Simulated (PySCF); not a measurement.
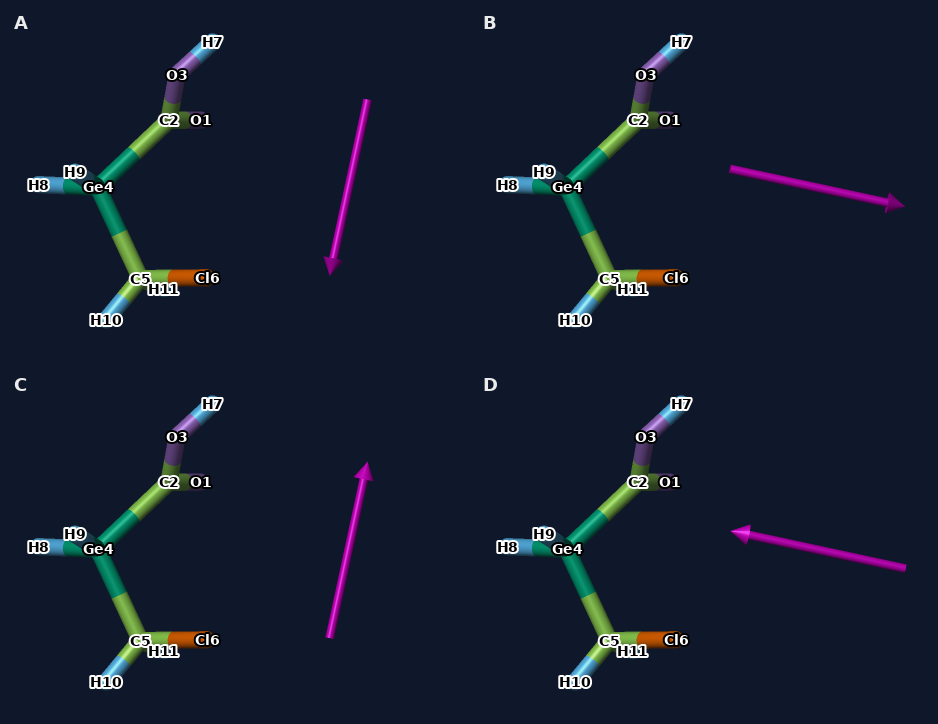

The same molecule four times, each with an arrow. Computed geometry: GFN2-xTB optimisation. No frequency run is at hand to confirm it as a minimum. Method: B3LYP/pcJ-1 (pcSseg-1 on Ge), gas phase (PySCF 2.14.0).

> Which arrow points along the dipole moment, from the negative to the positive end?

D. The dipole moment is 1.63 D; it points from the side of Cl6 to the side of H8 (the outermost atoms at the two ends).

The geometry is semi-empirical. Around Ge such bond lengths and angles can be off by a tenth of an ångström or more and by several degrees, and values that hang on the shape move with them.

Timing: the PySCF run behind this (11 atoms in its input) took 43 s (wall time) on one thread of Arm Neoverse V1, with a peak memory of 0.96 GiB. The host was shared with other jobs, which can slow a run.
